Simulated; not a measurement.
## Electronic structure of CH2AlF2 (charge +1) in real space

Input

```
crystal:
  periodic: [false, false, false]
  atoms:
    - {symbol: F, position_ang: [1.563504, -1.381689, 0.793020]}
    - {symbol: C, position_ang: [0.884189, -0.870900, -0.165074]}
    - {symbol: F, position_ang: [-0.869555, 1.539369, 0.188170]}
    - {symbol: Al, position_ang: [-1.206343, -0.534083, 0.120624]}
    - {symbol: H, position_ang: [-1.485218, 2.236288, 0.295819]}
    - {symbol: H, position_ang: [1.253169, -1.299914, -1.116707]}
basis:
  gaussian: {orbitals: def2-TZVPP}
total_charge: 1
hamiltonian: {xc: pbe0, dispersion: d4}
output: {orbitals: {seedname: orbitals}}
```

Launched as:

```sh
dft run in.yaml --threads 2 --pin off --events-out ev --progress --plain --max-ram 4352MiB
```

Geometry: PBE0-D4/def2-TZVP.

Computed with an electronic-structure code, RKS PBE0-D4/def2-TZVPP.

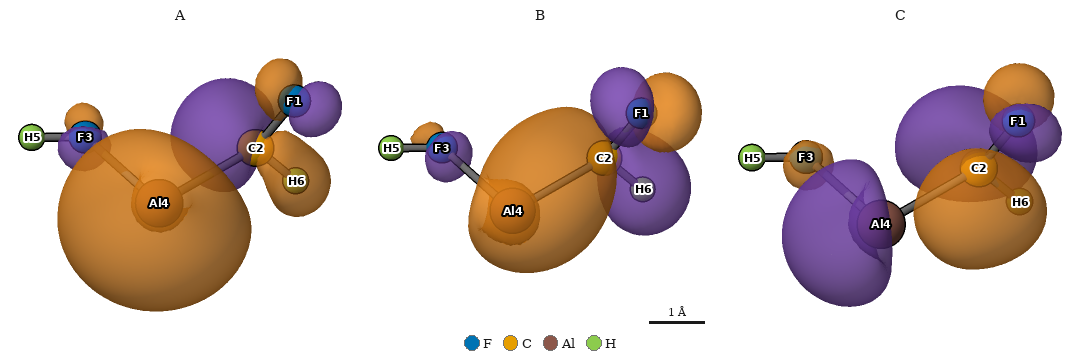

Figure 1. Three frontier orbitals at ±0.1 Å⁻³ᐟ² (orange and purple are the two phases), in no order.

**Order the three orbitals by energy and name them.**

B is the HOMO−1 (−15.12 eV). Its weight (Hirshfeld) is mainly on C2 (about 35 %), Al4 (about 25 %), F1 (about 25 %) and H6 (about 10 %). A is the HOMO (−11.71 eV). By Hirshfeld shares it lies mainly on Al4 (about 65 %) and C2 (about 25 %). C is the LUMO (−8.90 eV). By Hirshfeld shares it lies mainly on C2 (about 50 %), Al4 (about 25 %) and F1 (about 15 %).

**What is the HOMO–LUMO gap?**

2.81 eV between the orbital energies.

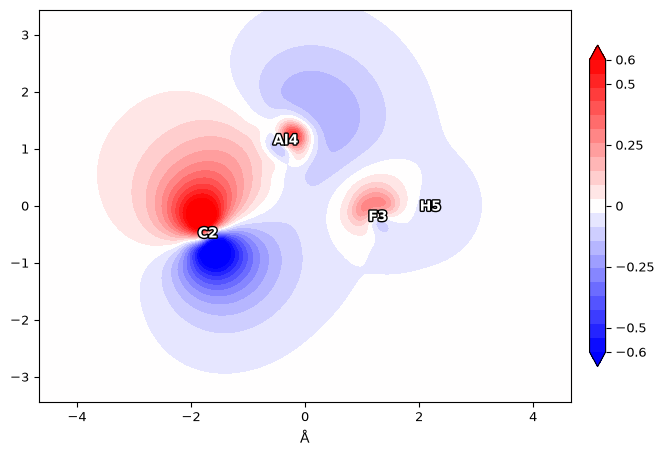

Figure 2. The LUMO on the plane of atoms C2, Al4 and F3 (values in Å⁻³ᐟ²; the overall sign is arbitrary).

**What is the character of this orbital?**

Its weight (Hirshfeld) is mainly on C2 (about 50 %), Al4 (about 25 %) and F1 (about 15 %). Its energy is −8.90 eV.

The PBE0-D4/def2-TZVPP run behind this (6 atoms in its input) took 2.2 s of wall time on 2 threads of Intel Xeon Platinum 8488C. The host was shared, so the time is rough. The program was a development build.
